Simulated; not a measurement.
ZnO: geometry relaxation (part 1 of 2)

System: ZnO (slab, 4 atoms in the cell).
Method: DFT PBE+D3(BJ), scalar-relativistic, plane waves, PAW, no spin polarisation.

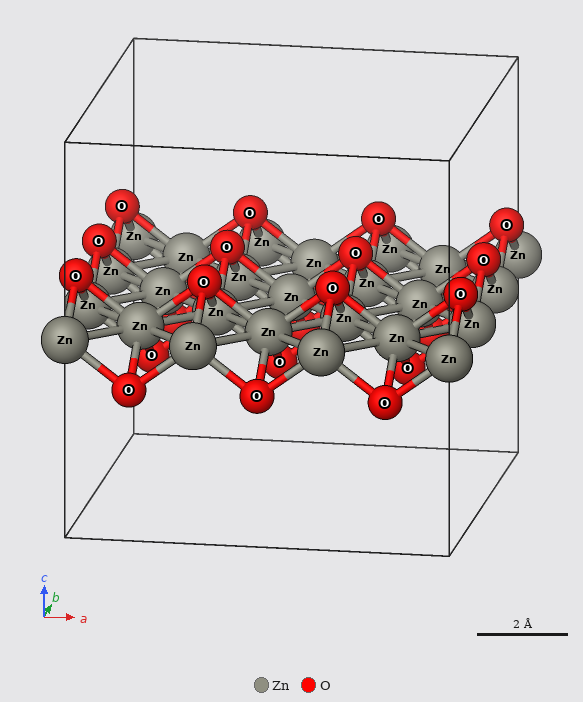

**Figure 1.** The input geometry (ball-and-stick view of the 3 × 3 repeat of the cell, with the vacuum cut short, seen slightly off an axis). An atom can appear more than once, as a periodic image. Near neighbours in the periodic cell (some may lie outside the picture): Zn has 4 O at 1.82 Å and 4 Zn at 2.06 Å; O has 4 Zn at 1.82 Å.

**The input**
```yaml
crystal:
  lattice:
    - [2.9104, 0.0, 0.0]
    - [0.0, 2.9104, 0.0]
    - [0.0, 0.0, 30.0]
  atoms:
    - { symbol: Zn, position: [0.0, 0.0, 0.5] }
    - { symbol: Zn, position: [0.5, 0.5, 0.5] }
    - { symbol: O, position: [0.0, 0.5, 0.53638] }
    - { symbol: O, position: [0.5, 0.0, 0.46362] }
  periodic: [true, true, false]
basis:
  ecutwfc: 420
kpoints:
  mp_grid: { grid: [6, 6, 1] }
hamiltonian:
  xc: pbe
  dispersion: d3bj
scf:
  occupations: { method: gaussian, width: 0.1 }
output:
  forces: true
  stress: true
  eigenvalues: true
relax:
  adjacent_minimum: "off"
  f_tol: 0.05
  max_steps: 80
  cell: { stress_2d_tol: 0.02 }
```

Launch command:
```bash
dft run input.yaml --threads 2 --pin off --max-ram 5120MiB --backend cpu --events-out ev --progress --plain --runs-dir out
```

**What the program printed**
```
Engine: dft, x86_64-unknown-linux-gnu
Pseudopotentials: kind: paw
Pseudopotential: Zn, paw, valence charge 12, recommended cutoff 420 eV (normal), Zn.paw
Pseudopotential: O, paw, valence charge 6, recommended cutoff 420 eV (normal), O.paw
Functional definition: PBE
  parameter kappa = 0.804
  parameter beta = 0.06672455060314922
  exchange = pbe_x(kappa = kappa, mu = beta*pi^2/3)
  correlation = pbe_c(beta = beta)
Crystal: 4 atoms, lattice volume = 254.113 Å³
Basis set: ecut = 420 eV, 4905 PW (Γ), exchange–correlation on 40×40×432 points (8 copies of the dense FFT grid, shifted against one another)
Bands: 22, of which v1, the nominal top of the filled ones, is band 18 counted from 1 (17 counted from 0)
Symmetry: 16 space group operations
Space group: P4/nmm (ITA 129), of the structure as read, at distance tolerance 6.3e-5 Å
k-points: 10 of 36
Non-local potential: Zn, projectors of the file, l = 0: 2, l = 1: 2, l = 2: 3, l = 3: 1
Non-local potential: O, projectors of the file, l = 0: 2, l = 1: 2, l = 2: 1
PAW form: soft (Blöchl's): semilocal exchange-correlation on the pseudo side does not see the compensation charge
PAW one-centre angular grid: Zn, 590 points (default); XC on 64 Gauss nodes
PAW one-centre angular grid: O, 110 points (default); XC on 64 Gauss nodes
Initial density: superposition of atomic densities (neutral atoms: chi_scale 0, normalization atom), corrected by the library's trained network
Initial wavefunctions: pseudopotential atomic-orbital guess
Functional: x = pbe(κ = 0.804, μ = 0.2195149727645171), c = pbe(β = 0.06672455060314922)
SCF iter   1: F=—  HF=-7765.421897 eV  |F-HF|=—  |Δ(HF+E_count)|=         —  Δρ=5.81e-3  dr2=3.93e-2  ethr=1.77e-3  ⟨swp⟩=15.7  Hψ=2409  notcnv=0
preconditioner: auto → Resta (q_TF=auto, 1.970 Å⁻¹)  ε∞=1.9  [insulator: Δε(μ)=2.061 eV  Ē_g=14.818 eV  σ=0.100 eV  W_gap=1.00  n_scr=18 (ndim 8)  ℏωp=14.0 eV  f_vac=0.834  D(μ)=0.00/eV (n_scr^D=0)  ε∞_Penn≈1.9  vacuum switching on, ρ_ref=1.6e-2 e/Å³]
SCF iter   2: F=—  HF=-7765.419883 eV  |F-HF|=—  |Δ(HF+E_count)|=   2.01e-3  Δρ=1.06e-3  dr2=1.68e-3  ethr=1.09e-4  ⟨swp⟩=3.4  Hψ=697  notcnv=0
SCF iter   3: F=—  HF=-7765.421136 eV  |F-HF|=—  |Δ(HF+E_count)|=   1.25e-3  Δρ=1.13e-3  dr2=1.66e-3  ethr=4.66e-6  ⟨swp⟩=3.9  Hψ=723  notcnv=0
SCF iter   4: F=—  HF=-7765.423290 eV  |F-HF|=—  |Δ(HF+E_count)|=   2.15e-3  Δρ=6.81e-4  dr2=8.84e-4  ethr=4.62e-6  ⟨swp⟩=3.6  Hψ=560  notcnv=0
SCF iter   5: F=—  HF=-7765.423821 eV  |F-HF|=—  |Δ(HF+E_count)|=   5.31e-4  Δρ=1.74e-4  dr2=6.90e-5  ethr=2.46e-6  ⟨swp⟩=4.2  Hψ=528  notcnv=0
SCF iter   6: F=—  HF=-7765.423788 eV  |F-HF|=—  |Δ(HF+E_count)|=   3.31e-5  Δρ=3.16e-5  dr2=2.39e-6  ethr=1.92e-7  ⟨swp⟩=3.4  Hψ=571  notcnv=0
SCF iter   7: F=—  HF=-7765.423789 eV  |F-HF|=—  |Δ(HF+E_count)|=   1.79e-6  Δρ=9.04e-6  dr2=1.98e-7  ethr=6.64e-9  ⟨swp⟩=3.5  Hψ=590  notcnv=0
iter 8 did not close the SCF: its close was put off until two iterations running show no level that it waits for move by more than its bar (scf_convergence_deferred on its scf_iter line)
SCF iter   8: F=-7765.423789 eV  HF=-7765.423789 eV  |F-HF|=1.56e-9  |Δ(HF+E_count)|=   5.26e-8  Δρ=1.41e-6  dr2=5.24e-9  ethr=2.78e-10  ⟨swp⟩=18.1  Hψ=1965  notcnv=0
SCF iter   9: F=-7765.423789 eV  HF=-7765.423789 eV  |F-HF|=1.52e-10  |Δ(HF+E_count)|=  3.97e-10  Δρ=3.44e-7  dr2=2.37e-10  ethr=1.46e-11  ⟨swp⟩=5.0  Hψ=1070  notcnv=0
SCF 1 converged in 9 iterations: F = -7765.423789 eV  dr2 = 2.37e-10
  greatest PAW one-centre occupation: 0.989 electrons in one spin orbital (limit 2), on the Zn atom at site 1 (counted from 0), in its partial waves of l = 2
relax step   1: F+E_penalty+E_count = -7765.42378938 eV  Δ(F+E_penalty+E_count) = +0.000e0 eV  max|allowed force component| = 5.810e0 eV/Å  Δτ_max = 0.0000 Å  P = +69.601 N/m  Ω = 254.113 Å³  fix = [c, alpha, beta]  reactions: c +0.000 N/m  (9 SCF iters, dr2 threshold 1.00e-7 eV, accepted)
Crystal: 4 atoms, lattice volume = 279.565 Å³
Basis set: ecut = 420 eV, 5429 PW (Γ), exchange–correlation on 40×40×432 points (8 copies of the dense FFT grid, shifted against one another)
Initial density: handed on by an earlier stage of this run
Initial wavefunctions: those handed on with the density
iter 1 solved again at ethr=6.72e-4 eV; its pass at ethr=3.10e-3 eV (dr2=2.42e-1 eV) is discarded
SCF iter   1: F=—  HF=-7768.478957 eV  |F-HF|=—  |Δ(HF+E_count)|=         —  Δρ=9.72e-3  dr2=2.43e-1  ethr=6.72e-4  ⟨swp⟩=1.7  Hψ=1747  notcnv=0
preconditioner: auto → Resta (q_TF=auto, 1.939 Å⁻¹)  ε∞=1.9  [insulator: Δε(μ)=1.887 eV  Ē_g=13.856 eV  σ=0.100 eV  W_gap=1.00  n_scr=18 (ndim 8)  ℏωp=13.3 eV  f_vac=0.837  D(μ)=0.00/eV (n_scr^D=0)  ε∞_Penn≈1.9  vacuum switching on, ρ_ref=1.4e-2 e/Å³]
SCF iter   2: F=—  HF=-7768.423965 eV  |F-HF|=—  |Δ(HF+E_count)|=   5.50e-2  Δρ=4.79e-3  dr2=4.48e-2  ethr=6.72e-4  ⟨swp⟩=2.5  Hψ=450  notcnv=0
SCF iter   3: F=—  HF=-7768.412221 eV  |F-HF|=—  |Δ(HF+E_count)|=   1.17e-2  Δρ=1.06e-3  dr2=2.15e-3  ethr=1.24e-4  ⟨swp⟩=3.4  Hψ=648  notcnv=0
SCF iter   4: F=—  HF=-7768.412532 eV  |F-HF|=—  |Δ(HF+E_count)|=   3.12e-4  Δρ=5.14e-4  dr2=3.80e-4  ethr=5.97e-6  ⟨swp⟩=3.1  Hψ=477  notcnv=0
SCF iter   5: F=—  HF=-7768.412806 eV  |F-HF|=—  |Δ(HF+E_count)|=   2.73e-4  Δρ=1.32e-4  dr2=2.97e-5  ethr=1.05e-6  ⟨swp⟩=3.0  Hψ=505  notcnv=0
SCF iter   6: F=—  HF=-7768.412826 eV  |F-HF|=—  |Δ(HF+E_count)|=   1.98e-5  Δρ=2.48e-5  dr2=1.42e-6  ethr=8.24e-8  ⟨swp⟩=3.3  Hψ=533  notcnv=0
SCF iter   7: F=-7768.412826 eV  HF=-7768.412826 eV  |F-HF|=6.14e-8  |Δ(HF+E_count)|=   2.39e-8  Δρ=9.41e-6  dr2=1.36e-7  ethr=1.11e-9  ⟨swp⟩=13.9  Hψ=1625  notcnv=0
SCF 2 converged in 7 iterations: F = -7768.412826 eV  dr2 = 1.36e-7
  greatest PAW one-centre occupation: 0.988 electrons in one spin orbital (limit 2), on the Zn atom at site 1 (counted from 0), in its partial waves of l = 2
relax step   2: F+E_penalty+E_count = -7768.41282581 eV  Δ(F+E_penalty+E_count) = -2.989e0 eV  max|allowed force component| = 2.774e0 eV/Å  Δτ_max = 0.0153 Å  P = +41.218 N/m  Ω = 279.565 Å³  energy of the carried Pulay correction = -1.926e-2 eV  fix = [c, alpha, beta]  reactions: c +0.000 N/m  (7 SCF iters, dr2 threshold 4.00e-7 eV, accepted)
[... from here on the SCF iterations and repeated set-up lines of each step are left out, up to the last step ...]
SCF 3 converged in 7 iterations: F = -7770.138072 eV  dr2 = 7.02e-8
relax step   3: F+E_penalty+E_count = -7770.13807212 eV  Δ(F+E_penalty+E_count) = -1.725e0 eV  max|allowed force component| = 7.334e-1 eV/Å  Δτ_max = 0.0084 Å  P = +22.013 N/m  Ω = 306.149 Å³  energy of the carried Pulay correction = -3.752e-2 eV  fix = [c, alpha, beta]  reactions: c +0.000 N/m  (7 SCF iters, dr2 threshold 4.00e-7 eV, accepted)
SCF 4 converged in 7 iterations: F = -7771.000281 eV  dr2 = 2.40e-8
relax step   4: F+E_penalty+E_count = -7771.00028134 eV  Δ(F+E_penalty+E_count) = -8.622e-1 eV  max|allowed force component| = 2.693e-1 eV/Å  Δτ_max = 0.0302 Å  P = +9.328 N/m  Ω = 333.985 Å³  energy of the carried Pulay correction = -5.490e-2 eV  fix = [c, alpha, beta]  reactions: c +0.000 N/m  (7 SCF iters, dr2 threshold 4.00e-7 eV, accepted)
SCF 5 converged in 8 iterations: F = -7771.329424 eV  dr2 = 3.22e-8
relax step   5: F+E_penalty+E_count = -7771.32942403 eV  Δ(F+E_penalty+E_count) = -3.291e-1 eV  max|allowed force component| = 6.155e-1 eV/Å  Δτ_max = 0.0764 Å  P = +0.002 N/m  Ω = 362.994 Å³  energy of the carried Pulay correction = -7.137e-2 eV  fix = [c, alpha, beta]  reactions: c +0.000 N/m  (8 SCF iters, dr2 threshold 4.00e-7 eV, accepted)
SCF 6 converged in 8 iterations: F = -7771.369651 eV  dr2 = 6.21e-11
relax step   6: F+E_penalty+E_count = -7771.36965098 eV  Δ(F+E_penalty+E_count) = -4.023e-2 eV  max|allowed force component| = 2.978e-1 eV/Å  Δτ_max = 0.0451 Å  P = +0.252 N/m  Ω = 366.393 Å³  energy of the carried Pulay correction = -7.320e-2 eV  fix = [c, alpha, beta]  reactions: c +0.000 N/m  (8 SCF iters, dr2 threshold 4.00e-7 eV, accepted)
SCF 7 converged in 8 iterations: F = -7771.383405 eV  dr2 = 8.04e-11
relax step   7: F+E_penalty+E_count = -7771.38340492 eV  Δ(F+E_penalty+E_count) = -1.375e-2 eV  max|allowed force component| = 1.318e-2 eV/Å  Δτ_max = 0.0492 Å  P = -0.009 N/m  Ω = 371.426 Å³  energy of the carried Pulay correction = -7.588e-2 eV  fix = [c, alpha, beta]  reactions: c -0.000 N/m  (8 SCF iters, dr2 threshold 4.00e-7 eV, accepted)
SCF 8 converged in 10 iterations: F = -7772.107961 eV  dr2 = 7.27e-14
relax step   8: F+E_penalty+E_count = -7772.10796137 eV  Δ(F+E_penalty+E_count) = -7.246e-1 eV  max|allowed force component| = 1.186e-1 eV/Å  Δτ_max = 0.0000 Å  P = +8.050 N/m  Ω = 371.426 Å³  fix = [c, alpha, beta]  reactions: c +0.000 N/m  stress off target by 8.05e0 N/m on what of the cell is left free  SCF on the basis re-selected at this cell (its energy is not comparable with the rows above)  (10 SCF iters)
SCF 9 converged in 7 iterations: F = -7772.444751 eV  dr2 = 1.18e-7
relax step   9: F+E_penalty+E_count = -7772.44475122 eV  Δ(F+E_penalty+E_count) = -3.368e-1 eV  max|allowed force component| = 1.106e-1 eV/Å  Δτ_max = 0.1003 Å  P = +3.692 N/m  Ω = 401.347 Å³  energy of the carried Pulay correction = -2.365e-2 eV  fix = [c, alpha, beta]  reactions: c +0.000 N/m  (7 SCF iters, dr2 threshold 4.00e-7 eV, accepted)
SCF 10 converged in 9 iterations: F = -7772.577803 eV  dr2 = 8.89e-11
relax step  10: F+E_penalty+E_count = -7772.57780332 eV  Δ(F+E_penalty+E_count) = -1.331e-1 eV  max|allowed force component| = 1.838e-1 eV/Å  Δτ_max = 0.1341 Å  P = +0.280 N/m  Ω = 433.087 Å³  energy of the carried Pulay correction = -6.204e-2 eV  fix = [c, alpha, beta]  reactions: c +0.000 N/m  (9 SCF iters, dr2 threshold 4.00e-7 eV, accepted)
SCF 11 converged in 7 iterations: F = -7772.580447 eV  dr2 = 2.79e-8
relax step  11: F+E_penalty+E_count = -7772.58044740 eV  Δ(F+E_penalty+E_count) = -2.644e-3 eV  max|allowed force component| = 1.278e-1 eV/Å  Δτ_max = 0.0689 Å  P = -0.628 N/m  Ω = 444.640 Å³  energy of the carried Pulay correction = -7.663e-2 eV  fix = [c, alpha, beta]  reactions: c -0.000 N/m  (7 SCF iters, dr2 threshold 4.00e-7 eV, accepted)
SCF 12 converged in 7 iterations: F = -7772.584813 eV  dr2 = 3.83e-9
relax step  12: F+E_penalty+E_count = -7772.58481297 eV  Δ(F+E_penalty+E_count) = -4.366e-3 eV  max|allowed force component| = 5.900e-2 eV/Å  Δτ_max = 0.0403 Å  P = +0.447 N/m  Ω = 443.476 Å³  energy of the carried Pulay correction = -7.519e-2 eV  fix = [c, alpha, beta]  reactions: c +0.000 N/m  (7 SCF iters, dr2 threshold 4.00e-7 eV, accepted)
SCF 13 converged in 6 iterations: F = -7772.584282 eV  dr2 = 7.12e-9
relax step  13: F+E_penalty+E_count = -7772.58428199 eV  Δ(F+E_penalty+E_count) = +5.310e-4 eV  max|allowed force component| = 1.320e-3 eV/Å  Δτ_max = 0.0076 Å  P = +0.010 N/m  Ω = 444.773 Å³  energy of the carried Pulay correction = -7.679e-2 eV  fix = [c, alpha, beta]  reactions: c +0.000 N/m  (6 SCF iters, dr2 threshold 3.37e-7 eV, accepted)
SCF 14 converged in 9 iterations: F = -7772.686019 eV  dr2 = 3.63e-13
relax step  14: F+E_penalty+E_count = -7772.68601912 eV  Δ(F+E_penalty+E_count) = -1.017e-1 eV  max|allowed force component| = 2.065e-2 eV/Å  Δτ_max = 0.0000 Å  P = +0.732 N/m  Ω = 444.773 Å³  fix = [c, alpha, beta]  reactions: c +0.000 N/m  stress off target by 7.32e-1 N/m on what of the cell is left free  SCF on the basis re-selected at this cell (its energy is not comparable with the rows above)  (9 SCF iters)
SCF 15 converged in 7 iterations: F = -7772.687985 eV  dr2 = 2.32e-8
relax step  15: F+E_penalty+E_count = -7772.68798545 eV  Δ(F+E_penalty+E_count) = -1.966e-3 eV  max|allowed force component| = 6.411e-3 eV/Å  Δτ_max = 0.0255 Å  P = +0.135 N/m  Ω = 450.747 Å³  energy of the carried Pulay correction = -3.056e-3 eV  fix = [c, alpha, beta]  reactions: c +0.000 N/m  (7 SCF iters, dr2 threshold 4.00e-7 eV, accepted)
SCF 16 converged in 6 iterations: F = -7772.687390 eV  dr2 = 1.41e-8
relax step  16: F+E_penalty+E_count = -7772.68739006 eV  Δ(F+E_penalty+E_count) = +5.954e-4 eV  max|allowed force component| = 2.959e-3 eV/Å  Δτ_max = 0.0111 Å  P = +0.016 N/m  Ω = 452.565 Å³  energy of the carried Pulay correction = -4.040e-3 eV  fix = [c, alpha, beta]  reactions: c +0.000 N/m  (6 SCF iters, dr2 threshold 3.06e-8 eV, accepted)
SCF 17 converged in 8 iterations: F = -7772.691575 eV  dr2 = 1.10e-13
relax step  17: F+E_penalty+E_count = -7772.69157504 eV  Δ(F+E_penalty+E_count) = -4.185e-3 eV  max|allowed force component| = 2.564e-3 eV/Å  Δτ_max = 0.0000 Å  P = +0.030 N/m  Ω = 452.565 Å³  fix = [c, alpha, beta]  reactions: c +0.000 N/m  stress off target by 3.04e-2 N/m on what of the cell is left free  SCF on the basis re-selected at this cell (its energy is not comparable with the rows above)  (8 SCF iters)
SCF 18 converged in 7 iterations: F = -7772.691365 eV  dr2 = 1.42e-10
relax step  18: F+E_penalty+E_count = -7772.69136480 eV  Δ(F+E_penalty+E_count) = +2.102e-4 eV  max|allowed force component| = 1.649e-5 eV/Å  Δτ_max = 0.0035 Å  P = +0.007 N/m  Ω = 453.059 Å³  energy of the carried Pulay correction = -2.384e-4 eV  fix = [c, alpha, beta]  reactions: c +0.000 N/m  (7 SCF iters, dr2 threshold 1.55e-9 eV, accepted)
iter 1 solved again at ethr=1.35e-6 eV; its pass at ethr=3.10e-3 eV (dr2=4.87e-4 eV) is discarded
SCF iter   1: F=—  HF=-7772.690481 eV  |F-HF|=—  |Δ(HF+E_count)|=         —  Δρ=3.69e-5  dr2=1.39e-7  ethr=1.35e-6  ⟨swp⟩=4.6  Hψ=2358  notcnv=0
eigensolver tolerance schedule: the retry pair's looser diagonalisation over-reported the residual by 3491.28 of it (diagonalisation noise at an unbounded share of the residual, at the tolerance the schedule requests for it); recorded, not acted on — ethr = c·dr2/N_el stays at c = 1.0e-1
preconditioner: auto → Resta (q_TF=auto, 1.789 Å⁻¹)  ε∞=1.9  [insulator: Δε(μ)=1.936 eV  Ē_g=11.133 eV  σ=0.100 eV  W_gap=1.00  n_scr=44 (ndim 8)  ℏωp=10.5 eV  f_vac=0.854  D(μ)=0.00/eV (n_scr^D=0)  ε∞_Penn≈1.9  vacuum switching on, ρ_ref=9.0e-3 e/Å³]
SCF iter   2: F=—  HF=-7772.691170 eV  |F-HF|=—  |Δ(HF+E_count)|=   6.89e-4  Δρ=1.87e-5  dr2=5.84e-8  ethr=3.87e-10  ⟨swp⟩=4.3  Hψ=732  notcnv=0
SCF iter   3: F=—  HF=-7772.691520 eV  |F-HF|=—  |Δ(HF+E_count)|=   3.50e-4  Δρ=7.45e-6  dr2=1.12e-8  ethr=1.62e-10  ⟨swp⟩=2.8  Hψ=413  notcnv=0
SCF iter   4: F=—  HF=-7772.691652 eV  |F-HF|=—  |Δ(HF+E_count)|=   1.31e-4  Δρ=4.11e-7  dr2=6.05e-10  ethr=3.10e-11  ⟨swp⟩=3.6  Hψ=551  notcnv=0
SCF iter   5: F=—  HF=-7772.691652 eV  |F-HF|=—  |Δ(HF+E_count)|=   5.86e-7  Δρ=2.51e-7  dr2=1.96e-10  ethr=1.68e-12  ⟨swp⟩=3.1  Hψ=480  notcnv=0
SCF iter   6: F=—  HF=-7772.691653 eV  |F-HF|=—  |Δ(HF+E_count)|=   3.68e-7  Δρ=8.77e-8  dr2=3.98e-11  ethr=1.00e-12  ⟨swp⟩=2.8  Hψ=418  notcnv=0
SCF iter   7: F=—  HF=-7772.691653 eV  |F-HF|=—  |Δ(HF+E_count)|=   9.53e-8  Δρ=2.86e-8  dr2=4.39e-12  ethr=1.00e-12  ⟨swp⟩=1.5  Hψ=231  notcnv=0
SCF iter   8: F=-7772.691653 eV  HF=-7772.691653 eV  |F-HF|=6.16e-10  |Δ(HF+E_count)|=   4.00e-8  Δρ=5.11e-9  dr2=1.33e-13  ethr=1.00e-12  ⟨swp⟩=11.4  Hψ=1532  notcnv=0
SCF 19 converged in 8 iterations: F = -7772.691653 eV  dr2 = 1.33e-13
relax step  19: F+E_penalty+E_count = -7772.69165273 eV  Δ(F+E_penalty+E_count) = -2.879e-4 eV  max|allowed force component| = 2.017e-5 eV/Å  Δτ_max = 0.0000 Å  P = +0.008 N/m  Ω = 453.059 Å³  fix = [c, alpha, beta]  reactions: c +0.000 N/m  stress off target by 7.70e-3 N/m on what of the cell is left free  SCF on the basis re-selected at this cell (its energy is not comparable with the rows above)  (8 SCF iters)
```

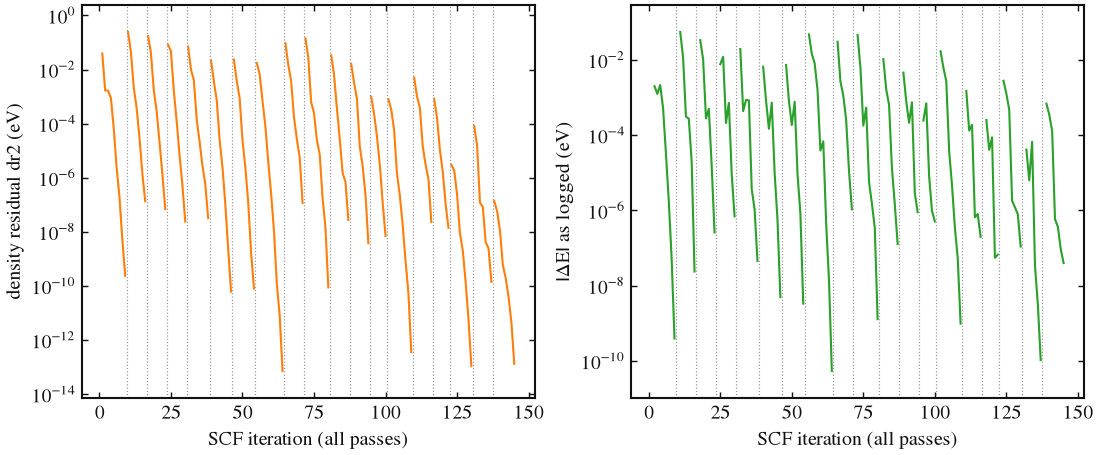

**Figure 2.** Convergence of the self-consistent field: density residual dr2 and size of the energy change against the SCF iteration. The dotted lines part the SCF passes of the relaxation: geometry steps, rejected trials and re-solves on a re-selected basis. The 19 passes take 6 to 10 iterations each, 145 in all.

Cost: a run of the PBE+D3(BJ) cell relaxation behind this (4 atoms in its input) took 45 s (wall time) on 2 threads of Intel Xeon 6975P-C (Granite Rapids), with a peak memory of 0.71 GiB. The host was shared with other jobs. The program was a development build.
